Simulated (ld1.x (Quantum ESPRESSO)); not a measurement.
**A TM potential for lutetium, from input to tests**

Aim: build the potential from the settings below, then test how well it stands in for the atom: other configurations, scattering, ghost states and the plane-wave cutoff that it needs.

The numbers are computed with ld1.x (Quantum ESPRESSO) 7.5 (LDA (PW92), scalar-relativistic, spin-unpolarised reference atom).

## Step 1: The design

Typed settings, in words:

* element: lutetium (Lu, Z = 71)
* type: norm-conserving Troullier–Martins (Kleinman–Bylander form)
* frozen core: [Kr] 4d10
* valence charge: 25
* reference configuration: 4f14 5s2 5p6 5d1 6s2 6p0
* partial waves: 5s (bound): rc 1.30 bohr; 5d (bound): rc 3.30 bohr; 4f (bound): rc 1.25 bohr; 5p (bound): rc 1.50 bohr
* occupied shells without a wave: 6s
* local potential: the p channel
* core correction: not asked for

An earlier all-electron run gives the scale for the radii.

All-electron outer shells of the reference configuration (LDA (PW92), scalar-relativistic, ld1.x):

```csv
shell,level (eV),outermost node (bohr),outermost maximum (bohr)
4p,-357.47,0.25,0.47
4d,-191.71,0.23,0.48
5s,-61.20,0.57,1.04
5p,-31.79,0.61,1.19
4f,-9.81,–,0.47
6s,-4.80,1.41,3.00
5d,-1.92,0.68,1.84
6p,-1.40,1.73,4.32
```

## Step 2: The generation run

Lu.in reads:

```
 &input
   title='Lu', zed=71., rel=1, dft='PW', iswitch=3,
   config='[Xe] 4f14 5d1 6s2 6p0',
   nld=4, rlderiv=3.60, eminld=-6.0, emaxld=5.0, deld=0.02
 /
 &inputp
   pseudotype=2, tm=.true., lloc=1,
   nlcc=.false.,
   file_pseudopw='Lu.UPF', file_wfcaegen='ae.wfc', file_wfcncgen='nc.wfc', file_beta='beta', file_chi='chi'
 /
4
5S  1  0   2.00   0.00  1.30  1.30  0.0
5D  3  2   1.00   0.00  3.30  3.30  0.0
4F  4  3  14.00   0.00  1.25  1.25  0.0
5P  2  1   6.00   0.00  1.50  1.50  0.0
 &test
   configts(1)='4f14 5s2 5p6 5d1 6s2 6p0'
 /
```

Started as:

```console
$ ld1.x < Lu.in > Lu.out
```

What the program wrote to Lu.out (without the banner and most projector matrices):

```text
     Program LD1 v.7.5
     --------------------------- All-electron run ----------------------------

     Lu
     scalar relativistic calculation

     atomic number is 71.00
     dft =PW   lsd =0 sic =0 latt =0  beta=0.20 tr2=1.0E-14
     Exchange-correlation= PW
                           (   1   4   0   0   0   0   0)
     mesh =1271 r(mesh) = 100.71756 a.u. xmin = -7.00 dx = 0.01250
     1 Ry =  13.60569312 eV, c = 137.03599908

     n l     nl                  e(Ry)          e(Ha)          e(eV)
     1 0     1S 1( 2.00)     -4644.4873     -2322.2436    -63191.4687
     2 0     2S 1( 2.00)      -790.6845      -395.3422    -10757.8102
     2 1     2P 1( 6.00)      -695.8500      -347.9250     -9467.5219
     3 0     3S 1( 2.00)      -179.1449       -89.5725     -2437.3908
     3 1     3P 1( 6.00)      -150.6913       -75.3456     -2050.2594
     4 0     4S 1( 2.00)       -35.6144       -17.8072      -484.5588
     4 1     4P 1( 6.00)       -26.2734       -13.1367      -357.4681
     3 2     3D 1(10.00)      -116.4754       -58.2377     -1584.7283
     5 0     5S 1( 2.00)        -4.4978        -2.2489       -61.1963
     5 1     5P 1( 6.00)        -2.3363        -1.1681       -31.7869
     4 2     4D 1(10.00)       -14.0904        -7.0452      -191.7100
     4 3     4F 1(14.00)        -0.7211        -0.3605        -9.8104
     5 2     5D 1( 1.00)        -0.1409        -0.0704        -1.9166
     6 0     6S 1( 2.00)        -0.3529        -0.1765        -4.8015
     6 1     6P 1( 0.00)        -0.1026        -0.0513        -1.3965

     final scf error:  9.6E-15 reached in  31 iterations

     Etot =  -29109.043066 Ry,  -14554.521533 Ha, -396048.707067 eV

     Ekin =   31803.574446 Ry,   15901.787223 Ha,  432709.674124 eV
     Encl =  -71753.309683 Ry,  -35876.654841 Ha, -976253.512104 eV
     Eh   =   11423.339222 Ry,    5711.669611 Ha,  155422.447898 eV
     Exc  =    -582.647052 Ry,    -291.323526 Ha,   -7927.316985 eV

     normalization and overlap integrals

     s(1S/1S) =  1.000000  <r> =   0.0193  <r2> =    0.0005  r(max) =   0.0121
     s(2S/2S) =  1.000000  <r> =   0.0819  <r2> =    0.0079  r(max) =   0.0698
     s(2P/2P) =  1.000000  <r> =   0.0729  <r2> =    0.0065  r(max) =   0.0564
     s(3S/3S) =  1.000000  <r> =   0.2128  <r2> =    0.0518  r(max) =   0.1969
     s(3P/3P) =  1.000000  <r> =   0.2125  <r2> =    0.0523  r(max) =   0.1944
     s(4S/4S) =  1.000000  <r> =   0.4782  <r2> =    0.2583  r(max) =   0.4437
     s(4P/4P) =  1.000000  <r> =   0.5081  <r2> =    0.2939  r(max) =   0.4664
     s(3D/3D) =  1.000000  <r> =   0.1925  <r2> =    0.0435  r(max) =   0.1572
     s(5S/5S) =  1.000000  <r> =   1.1707  <r2> =    1.5448  r(max) =   1.0380
     s(5P/5P) =  1.000000  <r> =   1.3958  <r2> =    2.2232  r(max) =   1.1910
     s(4D/4D) =  1.000000  <r> =   0.5478  <r2> =    0.3485  r(max) =   0.4782
     s(4F/4F) =  1.000000  <r> =   0.7246  <r2> =    0.7014  r(max) =   0.4664
     s(5D/5D) =  1.000000  <r> =   2.8775  <r2> =   10.5838  r(max) =   1.8447
     s(6S/6S) =  1.000000  <r> =   3.6100  <r2> =   14.8806  r(max) =   3.0036
     s(6P/6P) =  1.000000  <r> =   5.2989  <r2> =   32.5920  r(max) =   4.3160

     ------------------------ End of All-electron run ------------------------

     --------------------- Generating NC pseudopotential ---------------------

      Generating local pot.: lloc=1, matching radius rcloc =   1.5000

      Wfc   5S  rcut= 1.300  Using Troullier-Martins method

      Wfc   5D  rcut= 3.278  Using Troullier-Martins method

      Wfc   4F  rcut= 1.237  Using Troullier-Martins method

     ------------------- End of pseudopotential generation -------------------

     [... the all-electron block is printed once more ...]


     Computing logarithmic derivative in   3.60056

       Warning: n=4, l=3 expected 0 nodes, found 1
       Setting wfc to zero for this iteration
       (This warning will only be printed once per wavefunction)

     Computing logarithmic derivative in   3.60056
     Computing the partial wave expansion
     R is outside the sphere for l=    0 j= 0.00
       no projector for channel:   1
     R is outside the sphere for l=    2 j= 0.00
     R is outside the sphere for l=    3 j= 0.00

     ---------------------- Testing the pseudopotential ----------------------

     Lu
     scalar relativistic calculation

     atomic number is 71.00   valence charge is 25.00
     dft =PW   lsd =0 sic =0 latt =0  beta=0.20 tr2=1.0E-14
     mesh =1271 r(mesh) = 100.71756 xmin = -7.00 dx = 0.01250

     n l     nl             e AE (Ry)        e PS (Ry)    De AE-PS (Ry)
     4 3     4F   1(14.00)       -0.72105       -0.72105        0.00000
     1 0     5S   1( 2.00)       -4.49785       -4.49789        0.00004
     2 1     5P   1( 6.00)       -2.33630       -2.33632        0.00002
     3 2     5D   1( 1.00)       -0.14087       -0.14087        0.00000
     2 0     6S   1( 2.00)       -0.35291       -0.38751        0.03461  !
     3 1     6P   1( 0.00)       -0.10264       -0.10352        0.00089

     eps = 4.8E-16  iter = 20

     Etot =  -29109.043066 Ry,  -14554.521533 Ha, -396048.707067 eV
     Etotps =  -526.763401 Ry,    -263.381700 Ha,   -7166.981178 eV

     Ekin =     561.171356 Ry,     280.585678 Ha,    7635.125257 eV
     Encl =   -1074.810303 Ry,    -537.405152 Ha,  -14623.539153 eV
     Ehrt =     507.069937 Ry,     253.534968 Ha,    6899.037949 eV
     Ecxc =     -45.291876 Ry,     -22.645938 Ha,    -616.227368 eV
     Epseu=    -474.902513 Ry,    -237.451257 Ha,   -6461.377862 eV

     ---------------------- End of pseudopotential test ----------------------
```

It took 2.6 s on 1 thread, shared host. This counts the later configuration tests of the new file too.

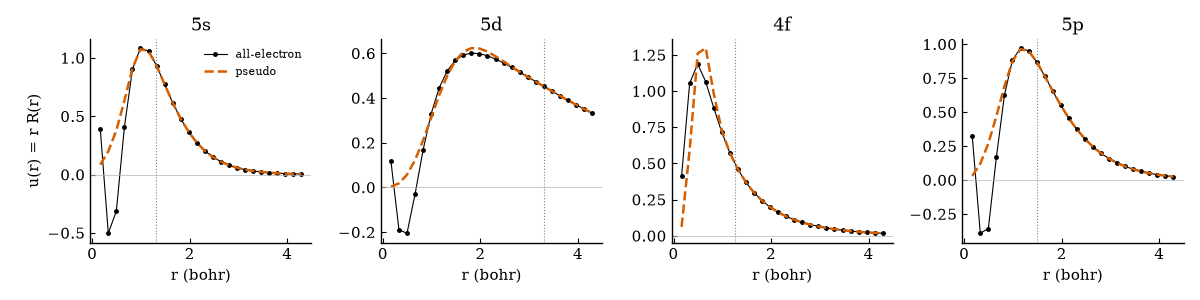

Bound waves of the atom and their pseudo partners (5s, 5d, 4f, 5p), with the matching radii dotted. The curves join 26 sampled radii, too few to resolve the innermost nodes.

(Part 1 of 2 ends here.)
